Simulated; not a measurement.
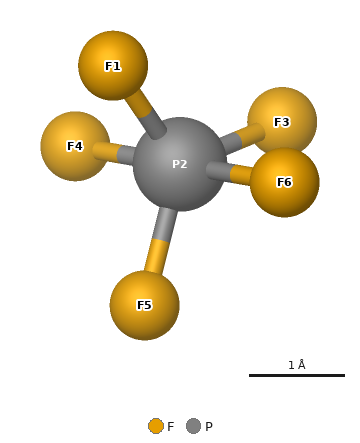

Figure 1. The starting structure (ball-and-stick view, seen at a tilt; atoms are numbered from 1 in the order of the input).

## PF5 (charge +1): geometry relaxation

The run: geometry relaxation of PF5, charge +1, multiplicity 2. Method and program: HF/6-31G*, UHF.

The geometry was optimised with HF/6-31G*. Figures and captions count atoms from 1; the log counts them from 0 in places.

**Input**
```yaml
crystal:
  periodic: [false, false, false]
  atoms:
    - {symbol: F, position_ang: [-0.029592, -1.183252, 0.977333]}
    - {symbol: P, position_ang: [0.000001, 0.000001, -0.000001]}
    - {symbol: F, position_ang: [-1.307974, 0.528870, -0.604687]}
    - {symbol: F, position_ang: [0.152619, -0.996008, -1.201239]}
    - {symbol: F, position_ang: [1.337557, 0.654387, -0.372652]}
    - {symbol: F, position_ang: [-0.152610, 0.996011, 1.201236]}
basis:
  gaussian:
    orbitals: "6-31G*"
total_charge: 1
magnetization:
  spin_polarized: true
  initial_magnetization: 1
hamiltonian:
  xc: hf
relax: {}
```

Command:
```bash
dft run in.yaml --threads 1 --pin off --max-ram 3480MiB --events-out events.jsonl --progress --plain --runs-dir runs
```

**The program's output**
```
The last accepted step is kept in runs//last_step.txt (removed where the run ends without a failure and the disk answers)
Functional definition: HF
  name "HF"
  exchange = exact_x
  correlation = 0
846 factors; integrals over basis functions are off by at most 3.5e-4 eV
mean field evaluation 1: about -22783.3957 eV, gradient 3.6e1 eV
mean field evaluation 2: about -22783.4934 eV, gradient 3.6e1 eV
mean field evaluation 4: about -22787.9447 eV, gradient 3.3e0 eV
mean field evaluation 8: about -22788.2453 eV, gradient 1.4e0 eV
mean field evaluation 16: about -22788.8622 eV, gradient 1.1e-3 eV
mean field evaluation 32: about -22788.7266 eV, gradient 7.7e-1 eV
mean field evaluation 64: about -22788.5886 eV, gradient 3.4e0 eV
mean field evaluation 96: about -22787.7009 eV, gradient 1.4e0 eV
mean field evaluation 128: about -22787.8720 eV, gradient 2.4e0 eV
mean field evaluation 160: about -22789.5341 eV, gradient 2.7e-2 eV
mean field evaluation 192: about -22789.5340 eV, gradient 2.7e-4 eV
mean field evaluation 224: about -22789.5339 eV, gradient 6.8e-2 eV
mean field evaluation 256: about -22789.5340 eV, gradient 3.4e-3 eV
mean field evaluation 288: about -22789.5344 eV, gradient 3.5e-8 eV
mean field evaluation 320: about -22789.4557 eV, gradient 3.9e0 eV
mean field evaluation 352: about -22789.5340 eV, gradient 4.3e-2 eV
mean field evaluation 384: about -22789.5340 eV, gradient 3.0e-4 eV
mean field evaluation 416: about -22789.5319 eV, gradient 7.8e-1 eV
mean field evaluation 448: about -22788.8590 eV, gradient 5.9e-1 eV
mean field -22789.53442054 eV, -837.4999426537 hartree, gradient 1.3e-9 eV, S^2 0.755319; 7 other end points of the search recorded, 0 dependent functions left out
the calculation of the forces begins
reference -22789.53442054 eV, -837.4999426537 hartree; 30, 29 occupied and 64, 65 virtual orbitals, 846 factors
WARN: the results are in doubt because the forces break the atoms' symmetry
relax step   1: F+E_penalty+E_count = -22789.53442054 eV  Δ(F+E_penalty+E_count) = +0.000e0 eV  max|allowed force component| = 1.230e1 eV/Å  Δτ_max = 0.0000 Å  (825 SCF iters, accepted)
these checks for a lower state are left out or cut short: starts, cluster_reference, orbital_swaps, neighbouring_geometries, increment
846 factors; integrals over basis functions are off by at most 3.4e-4 eV
mean field -22790.73498327 eV, -837.5440625203 hartree, gradient 6.7e-8 eV, S^2 0.754461; 1 other end points of the search recorded, 0 dependent functions left out
the calculation of the forces begins
reference -22790.73498327 eV, -837.5440625203 hartree; 30, 29 occupied and 64, 65 virtual orbitals, 846 factors
relax step   2: F+E_penalty+E_count = -22790.73498327 eV  Δ(F+E_penalty+E_count) = -1.201e0 eV  max|allowed force component| = 8.261e0 eV/Å  Δτ_max = 0.0677 Å  (119 SCF iters, accepted)
these checks for a lower state are left out or cut short: starts, cluster_reference, orbital_swaps, neighbouring_geometries, increment
846 factors; integrals over basis functions are off by at most 3.8e-4 eV
mean field evaluation 480: about -22792.1512 eV, gradient 2.8e-4 eV
mean field -22792.15124534 eV, -837.5961091914 hartree, gradient 3.9e-6 eV, S^2 0.753912; 0 other end points of the search recorded, 0 dependent functions left out
the calculation of the forces begins
reference -22792.15124534 eV, -837.5961091914 hartree; 30, 29 occupied and 64, 65 virtual orbitals, 846 factors
relax step   3: F+E_penalty+E_count = -22792.15124534 eV  Δ(F+E_penalty+E_count) = -1.416e0 eV  max|allowed force component| = 2.227e0 eV/Å  Δτ_max = 0.1318 Å  (66 SCF iters, accepted)
these checks for a lower state are left out or cut short: starts, cluster_reference, orbital_swaps, neighbouring_geometries, increment
846 factors; integrals over basis functions are off by at most 3.8e-4 eV
mean field -22792.81137693 eV, -837.6203685798 hartree, gradient 9.8e-8 eV, S^2 0.753482; 0 other end points of the search recorded, 0 dependent functions left out
the calculation of the forces begins
reference -22792.81137693 eV, -837.6203685798 hartree; 30, 29 occupied and 64, 65 virtual orbitals, 846 factors
relax step   4: F+E_penalty+E_count = -22792.81137693 eV  Δ(F+E_penalty+E_count) = -6.601e-1 eV  max|allowed force component| = 2.129e0 eV/Å  Δτ_max = 0.1950 Å  (97 SCF iters, accepted)
these checks for a lower state are left out or cut short: starts, cluster_reference, orbital_swaps, neighbouring_geometries, increment
846 factors; integrals over basis functions are off by at most 3.6e-4 eV
mean field evaluation 512: about -22793.2390 eV, gradient 1.9e-5 eV
mean field -22793.23903464 eV, -837.6360847107 hartree, gradient 1.2e-8 eV, S^2 0.753071; 0 other end points of the search recorded, 0 dependent functions left out
the calculation of the forces begins
reference -22793.23903464 eV, -837.6360847107 hartree; 30, 29 occupied and 64, 65 virtual orbitals, 846 factors
relax step   5: F+E_penalty+E_count = -22793.23903464 eV  Δ(F+E_penalty+E_count) = -4.277e-1 eV  max|allowed force component| = 5.858e-1 eV/Å  Δτ_max = 0.1935 Å  (104 SCF iters, accepted)
these checks for a lower state are left out or cut short: starts, cluster_reference, orbital_swaps, neighbouring_geometries, increment
846 factors; integrals over basis functions are off by at most 3.6e-4 eV
mean field -22793.37408440 eV, -837.6410476980 hartree, gradient 2.5e-9 eV, S^2 0.752980; 0 other end points of the search recorded, 0 dependent functions left out
the calculation of the forces begins
reference -22793.37408440 eV, -837.6410476980 hartree; 30, 29 occupied and 64, 65 virtual orbitals, 846 factors
relax step   6: F+E_penalty+E_count = -22793.37408440 eV  Δ(F+E_penalty+E_count) = -1.350e-1 eV  max|allowed force component| = 4.461e-1 eV/Å  Δτ_max = 0.1943 Å  (112 SCF iters, accepted)
these checks for a lower state are left out or cut short: starts, cluster_reference, orbital_swaps, neighbouring_geometries, increment
846 factors; integrals over basis functions are off by at most 3.8e-4 eV
mean field evaluation 544: about -22793.4082 eV, gradient 3.9e-5 eV
mean field -22793.40822375 eV, -837.6423022957 hartree, gradient 3.9e-10 eV, S^2 0.752950; 0 other end points of the search recorded, 0 dependent functions left out
the calculation of the forces begins
reference -22793.40822375 eV, -837.6423022957 hartree; 30, 29 occupied and 64, 65 virtual orbitals, 846 factors
relax step   7: F+E_penalty+E_count = -22793.40822375 eV  Δ(F+E_penalty+E_count) = -3.414e-2 eV  max|allowed force component| = 5.416e-2 eV/Å  Δτ_max = 0.1666 Å  (118 SCF iters, accepted)
these checks for a lower state are left out or cut short: starts, cluster_reference, orbital_swaps, neighbouring_geometries, increment
846 factors; integrals over basis functions are off by at most 3.8e-4 eV
mean field -22793.41106319 eV, -837.6424066431 hartree, gradient 2.0e-10 eV, S^2 0.752942; 0 other end points of the search recorded, 0 dependent functions left out
the calculation of the forces begins
reference -22793.41106319 eV, -837.6424066431 hartree; 30, 29 occupied and 64, 65 virtual orbitals, 846 factors
relax step   8: F+E_penalty+E_count = -22793.41106319 eV  Δ(F+E_penalty+E_count) = -2.839e-3 eV  max|allowed force component| = 3.637e-2 eV/Å  Δτ_max = 0.0668 Å  (117 SCF iters, accepted)
these checks for a lower state are left out or cut short: starts, cluster_reference, orbital_swaps, neighbouring_geometries, increment
846 factors; integrals over basis functions are off by at most 3.8e-4 eV
mean field evaluation 576: about -22793.4111 eV, gradient 2.9e-5 eV
mean field -22793.41112974 eV, -837.6424090889 hartree, gradient 1.3e-10 eV, S^2 0.752941; 0 other end points of the search recorded, 0 dependent functions left out
the calculation of the forces begins
reference -22793.41112974 eV, -837.6424090889 hartree; 30, 29 occupied and 64, 65 virtual orbitals, 846 factors
relax step   9: F+E_penalty+E_count = -22793.41112974 eV  Δ(F+E_penalty+E_count) = -6.655e-5 eV  max|allowed force component| = 1.192e-2 eV/Å  Δτ_max = 0.0095 Å  (133 SCF iters, accepted)
these checks for a lower state are left out or cut short: starts, cluster_reference, orbital_swaps, neighbouring_geometries, increment
846 factors; integrals over basis functions are off by at most 3.8e-4 eV
mean field -22793.41113342 eV, -837.6424092243 hartree, gradient 3.0e-10 eV, S^2 0.752941; 0 other end points of the search recorded, 0 dependent functions left out
the calculation of the forces begins
reference -22793.41113342 eV, -837.6424092243 hartree; 30, 29 occupied and 64, 65 virtual orbitals, 846 factors
relax step  10: F+E_penalty+E_count = -22793.41113342 eV  Δ(F+E_penalty+E_count) = -3.684e-6 eV  max|allowed force component| = 2.054e-3 eV/Å  Δτ_max = 0.0021 Å  (124 SCF iters, accepted)
846 factors; integrals over basis functions are off by at most 3.8e-4 eV
mean field evaluation 608: about -22793.4058 eV, gradient 4.1e-1 eV
mean field evaluation 640: about -22791.7266 eV, gradient 1.6e1 eV
mean field evaluation 672: about -22793.3042 eV, gradient 1.1e0 eV
mean field evaluation 704: about -22793.4105 eV, gradient 9.7e-2 eV
mean field evaluation 736: about -22793.4110 eV, gradient 3.2e-3 eV
mean field evaluation 768: about -22793.4111 eV, gradient 5.4e-2 eV
```

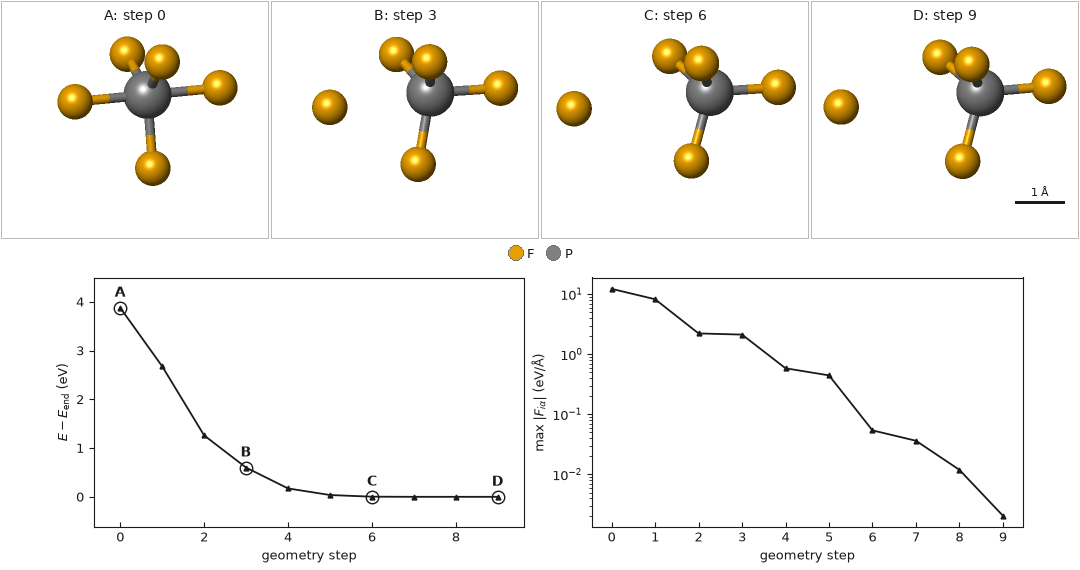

Figure 2. Frames of the relaxation (ball-and-stick view, seen at a tilt) above the curves, on which the letters mark them (the first geometry is step 0 here and step 1 in the log).

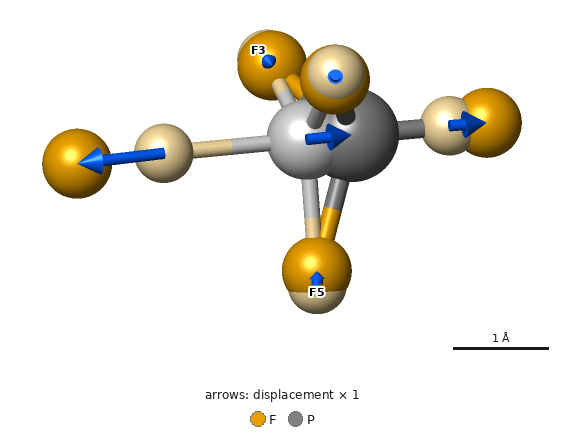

Figure 3. Start (faint) and end (solid) with the displacements as blue arrows, at true length (ball-and-stick view, seen at a tilt). The two geometries are laid on each other by the best rigid fit. F4 moves most after the best rigid fit: 0.95 Å. By element the largest moves are F 0.95 Å, P 0.50 Å. Among the contacts that change: P2–F4 1.568 → 3.015 Å, P2–F6 1.568 → 1.481 Å, F1–P2 1.535 → 1.479 Å. Bonds break: P2–F4 (1.57 → 3.02 Å). Among the angles that change: F1–P2–F6 90.0° → 109.0°, F1–P2–F3 120.0° → 110.0°. After 9 geometry steps the energy has fallen by 3.877 eV. Largest force component: 12 eV/Å at the start, 0.0021 eV/Å at the end. (Atoms are counted from 1 in the order of the input.)

```
mean field -22793.41113342 eV, -837.6424092243 hartree, gradient 3.1e-10 eV, S^2 0.752941; 4 other end points of the search recorded, 0 dependent functions left out
the calculation of the forces begins
reference -22793.41113342 eV, -837.6424092243 hartree; 30, 29 occupied and 64, 65 virtual orbitals, 846 factors
Total energy: -22793.41113342 eV, -837.6424092243 hartree
Atom 0 at    -0.035388    -1.074184     0.901970 Å, force     0.000083     0.000360    -0.000358 eV/Å
Atom 1 at    -0.057022     0.310618     0.382224 Å, force    -0.002054    -0.000292     0.001338 eV/Å
Atom 2 at    -1.200428     0.486136    -0.539783 Å, force     0.000475    -0.000161     0.000126 eV/Å
Atom 3 at     0.288851    -1.578873    -1.942065 Å, force     0.000228     0.000110    -0.000064 eV/Å
Atom 4 at     1.210624     0.607677    -0.320639 Å, force     0.001278    -0.000230    -0.001282 eV/Å
Atom 5 at    -0.206637     1.248635     1.518283 Å, force    -0.000011     0.000212     0.000239 eV/Å
Dipole moment:    -0.042928     0.229414     0.282959 e Å
```

**Trajectory as extended XYZ (Å, eV, eV/Å), 10 frames, from step=1 to step=10**
```
6
Properties=species:S:1:pos:R:3:forces:R:3 step=1 energy=-22789.53442
F    -0.0296   -1.1833    0.9773    0.0876  -0.0477  -2.3955
P     0.0000    0.0000    0.0000   -1.9967   9.8754  12.3000
F    -1.3080    0.5289   -0.6047    1.3883  -1.7891  -0.7852
F     0.1526   -0.9960   -1.2012    1.4077  -4.9952  -6.5422
F     1.3376    0.6544   -0.3727   -1.0835  -2.2335  -1.5419
F    -0.1526    0.9960    1.2012    0.1966  -0.8099  -1.0353
6
Properties=species:S:1:pos:R:3:forces:R:3 step=2 energy=-22790.73498
F    -0.0329   -1.1905    0.9479    0.0163   0.2767  -1.5504
P    -0.0091    0.0418    0.0525   -1.3651   6.6143   8.2607
F    -1.2974    0.5031   -0.6169    1.0673  -1.1306  -0.2496
F     0.1691   -1.0020   -1.2210    1.0375  -3.5367  -4.6651
F     1.3268    0.6199   -0.4013   -0.9863  -1.4168  -0.7366
F    -0.1566    1.0278    1.2388    0.2303  -0.8069  -1.0591
6
Properties=species:S:1:pos:R:3:forces:R:3 step=3 energy=-22792.15125
F    -0.0502   -1.1585    0.9097    0.0057  -0.7121  -0.2088
P    -0.0291    0.1182    0.1515   -0.4223   1.5682   2.0383
F    -1.2650    0.4686   -0.5936   -0.3183  -0.2781  -0.6100
F     0.2226   -1.0597   -1.3267    0.3061  -1.8292  -2.2271
F     1.2716    0.5668   -0.4142    0.4993  -0.0487  -0.4562
F    -0.1498    1.0646    1.2733   -0.0704   1.2999   1.4638
6
Properties=species:S:1:pos:R:3:forces:R:3 step=4 energy=-22792.81138
F    -0.0607   -1.1637    0.9062    0.0675   0.7133  -0.7629
P    -0.0428    0.1696    0.2181   -0.1077   1.8867   2.1290
F    -1.2719    0.4584   -0.5927    0.9145  -0.4213   0.2854
F     0.2619   -1.1727   -1.4807    0.0575  -0.9275  -1.0504
F     1.2670    0.5572   -0.4209   -1.0499  -0.3907   0.4257
F    -0.1535    1.1513    1.3700    0.1181  -0.8604  -1.0268
6
Properties=species:S:1:pos:R:3:forces:R:3 step=5 energy=-22793.23903
F    -0.0622   -1.1323    0.8833    0.0640   0.3747  -0.2037
P    -0.0533    0.2343    0.2967   -0.0888   0.1628   0.2476
F    -1.2401    0.4453   -0.5745    0.3830  -0.0525   0.1914
F     0.2852   -1.2934   -1.6301    0.0298  -0.5190  -0.5858
F     1.2257    0.5508   -0.3944   -0.3027  -0.0794   0.1589
F    -0.1552    1.1953    1.4190   -0.0853   0.1135   0.1916
6
Properties=species:S:1:pos:R:3:forces:R:3 step=6 energy=-22793.37408
F    -0.0584   -1.1011    0.8851    0.0702  -0.1924   0.0857
P    -0.0576    0.2702    0.3389    0.0536   0.4461   0.4397
F    -1.2198    0.4543   -0.5522   -0.1307   0.0764  -0.1625
F     0.2954   -1.4209   -1.7764    0.0096  -0.1836  -0.2064
F     1.2098    0.5686   -0.3623    0.0617  -0.0310  -0.0832
F    -0.1694    1.2289    1.4670   -0.0644  -0.1156  -0.0733
6
Properties=species:S:1:pos:R:3:forces:R:3 step=7 energy=-22793.40822
F    -0.0552   -1.0823    0.9031    0.0418   0.0307   0.0259
P    -0.0619    0.2996    0.3742    0.0404   0.0048  -0.0274
F    -1.2168    0.4734   -0.5343    0.0265   0.0510   0.0073
F     0.3120   -1.5266   -1.9042   -0.0056  -0.0360  -0.0344
F     1.2034    0.5838   -0.3406   -0.0542  -0.0280   0.0136
F    -0.1815    1.2521    1.5018   -0.0489  -0.0225   0.0151
6
Properties=species:S:1:pos:R:3:forces:R:3 step=8 energy=-22793.41106
F    -0.0409   -1.0735    0.9067    0.0055  -0.0034  -0.0059
P    -0.0589    0.3097    0.3828   -0.0176   0.0205   0.0364
F    -1.2056    0.4865   -0.5348    0.0043  -0.0017  -0.0074
F     0.2989   -1.5761   -1.9471   -0.0031   0.0001   0.0027
F     1.2072    0.6015   -0.3245    0.0127  -0.0022  -0.0126
F    -0.2007    1.2518    1.5170   -0.0018  -0.0134  -0.0130
6
Properties=species:S:1:pos:R:3:forces:R:3 step=9 energy=-22793.41113
F    -0.0365   -1.0742    0.9025    0.0005   0.0049   0.0027
P    -0.0575    0.3107    0.3826   -0.0007  -0.0115  -0.0119
F    -1.2013    0.4859   -0.5390    0.0018   0.0032   0.0043
F     0.2907   -1.5781   -1.9428   -0.0003  -0.0002   0.0000
F     1.2099    0.6063   -0.3215    0.0013   0.0017   0.0008
F    -0.2054    1.2494    1.5181   -0.0025   0.0019   0.0041
6
Properties=species:S:1:pos:R:3:forces:R:3 step=10 energy=-22793.41113
F    -0.0354   -1.0742    0.9020    0.0001   0.0004  -0.0004
P    -0.0570    0.3106    0.3822   -0.0021  -0.0003   0.0013
F    -1.2004    0.4861   -0.5398    0.0005  -0.0002   0.0001
F     0.2889   -1.5789   -1.9421    0.0002   0.0001  -0.0001
F     1.2106    0.6077   -0.3206    0.0013  -0.0002  -0.0013
F    -0.2066    1.2486    1.5183    0.0000   0.0002   0.0002
```

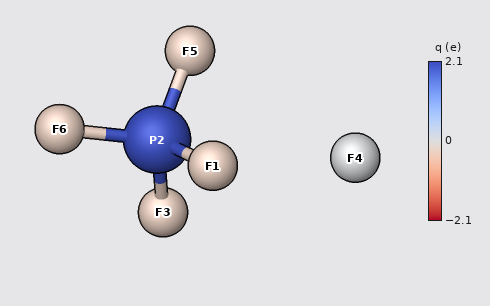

Figure 4. Mulliken charges, as the colour of each atom (ball-and-stick view, seen at a tilt; atoms are numbered from 1 in the order of the input; Mulliken charges depend strongly on the basis). By element: F −0.27 to +0.02 and P +2.04 e.

**Key numbers**

| quantity | value |
| --- | --- |
| outcome | converged |
| total energy | −837.642409 hartree |
| basis functions | 94 |
| largest force | 0.002 eV/Å |
| ⟨S²⟩ | 0.753 |
| SCF solution under orbital rotations | stable |
| hardware | 1 thread of Arm Neoverse V2, 24 GiB of memory available, shared host |
| wall time | 81 s |
| peak memory | 0.31 GiB |
